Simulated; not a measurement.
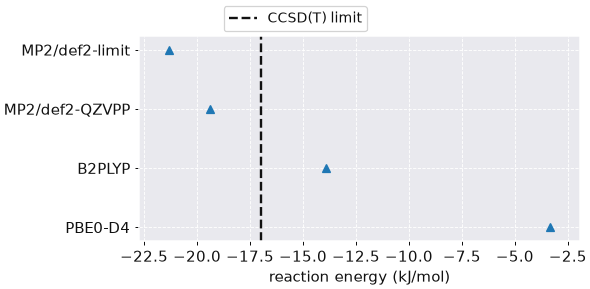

Electronic reaction energy of CH₅BInN ([InH2][B]1CN1) + C₂H₇N (CNC) → C₂H₈InN (C[N](C)[InH2]) + CH₄BN (B1CN1) (SMILES in brackets) at several levels (functionals in def2-TZVPP unless a basis is named), isolated molecules at PBE0-D4 triple-zeta geometries, minima by their frequencies, no zero-point or thermal terms. The line is frozen-core CCSD(T) at the basis limit (MP2 extrapolated from triple and quadruple zeta, plus CCSD(T) less MP2 in a smaller set). B2PLYP holds a correlation term that converges slowly with the basis, so part of the distance to the limit is basis error. No dispersion term is added to B2PLYP. The distance of MP2/def2-QZVPP to the limit includes basis error. Core potentials past Kr. The limit lies 5.5 kJ/mol from CCSD(T)/def2-TZVPP, so the line itself is uncertain by a part of that.

Q: Which level comes closest to the line (CCSD(T) limit), and which misses most?

A: Closest MP2/def2-QZVPP (−19.4 kJ/mol), against −17.0 kJ/mol; farthest PBE0-D4 (−3.4 kJ/mol).

Q: What do zero-point energy and temperature add?

A: Zero-point change −6.9 kJ/mol; at 298.15 K and 1 bar the CCSD(T) limit plus thermal terms gives an enthalpy of reaction of −24.7 and a free energy of −19.2 kJ/mol (harmonic PBE0-D4 modes, ideal gas).

Known limits of this run: outer-core shells are correlated without core-valence functions, which makes the correlated values less sure; spin-orbit coupling is left out, and with In it can shift these values.
